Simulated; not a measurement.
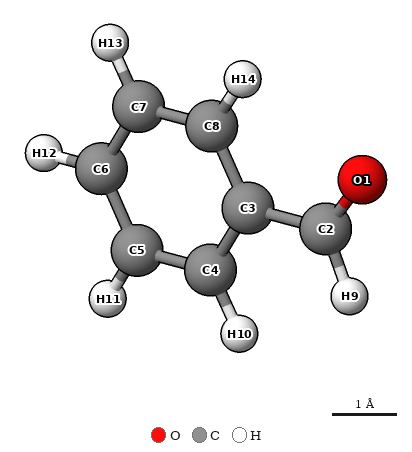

This is the input geometry for a relaxation of C7H6O. A ball-and-stick model, seen from a free direction.

The start comes from PBE-D4/def2-SVP.

These are results of RKS PBE0-D4/def2-TZVP, not measurements.

Input file:
```yaml
crystal:
  periodic: [false, false, false]
  atoms:
    - {symbol: O, position_ang: [1.390238, -1.736156, 2.331947]}
    - {symbol: C, position_ang: [1.263214, -0.599748, 1.908771]}
    - {symbol: C, position_ang: [0.468889, -0.226042, 0.710495]}
    - {symbol: C, position_ang: [0.393187, 1.121023, 0.305214]}
    - {symbol: C, position_ang: [-0.355409, 1.474741, -0.825705]}
    - {symbol: C, position_ang: [-1.032002, 0.480140, -1.551110]}
    - {symbol: C, position_ang: [-0.959196, -0.867718, -1.150111]}
    - {symbol: C, position_ang: [-0.211808, -1.221358, -0.022914]}
    - {symbol: H, position_ang: [1.763193, 0.277686, 2.423161]}
    - {symbol: H, position_ang: [0.927761, 1.890296, 0.885990]}
    - {symbol: H, position_ang: [-0.413629, 2.526354, -1.144227]}
    - {symbol: H, position_ang: [-1.622700, 0.755808, -2.438273]}
    - {symbol: H, position_ang: [-1.491865, -1.640101, -1.725551]}
    - {symbol: H, position_ang: [-0.132872, -2.264224, 0.321113]}
basis:
  gaussian: {orbitals: def2-TZVP}
hamiltonian: {xc: pbe0, dispersion: d4}
relax: {f_tol: 0.005, max_steps: 150}
```

Command:
```bash
dft run in.yaml --threads 2 --pin off --events-out ev --progress --plain --max-ram 32768MiB --backend cuda --devices 0, --max-vram 18GiB
```

> Predict the outcome.

After 4 accepted moves (5 points after the start) the energy has fallen by 0.091 eV. Largest force component: 1.3 eV/Å at the start, 0.00058 eV/Å at the end. The line search rejected the trial step at point 3 of the run, counted from 0. The largest moves after the best rigid fit, 0.040 Å, are those of H9, H11 and H12. Largest moves by element: H 0.040 Å, O 0.037 Å, C 0.026 Å. Near-neighbour distances that change, for instance: C2–H9 1.133 → 1.112 Å, C3–C4 1.409 → 1.391 Å, C5–H11 1.100 → 1.084 Å, C7–C8 1.398 → 1.382 Å. The run took about 30 s of wall time on a shared GPU.

The structure at the end:

```xyz
14

O     1.3822   -1.7025    2.3200
C     1.2518   -0.5856    1.8895
C     0.4602   -0.2285    0.6994
C     0.3880    1.1023    0.3024
C    -0.3517    1.4563   -0.8143
C    -1.0193    0.4756   -1.5330
C    -0.9497   -0.8570   -1.1391
C    -0.2121   -1.2104   -0.0257
H     1.7441    0.2768    2.3892
H     0.9160    1.8585    0.8753
H    -0.4090    2.4928   -1.1252
H    -1.5991    0.7490   -2.4074
H    -1.4747   -1.6163   -1.7070
H    -0.1398   -2.2402    0.3047
```

Hardware: one NVIDIA H100 GPU, with 2 threads of AMD EPYC 7R13. The host and GPU were shared with other jobs. The program was a development build.
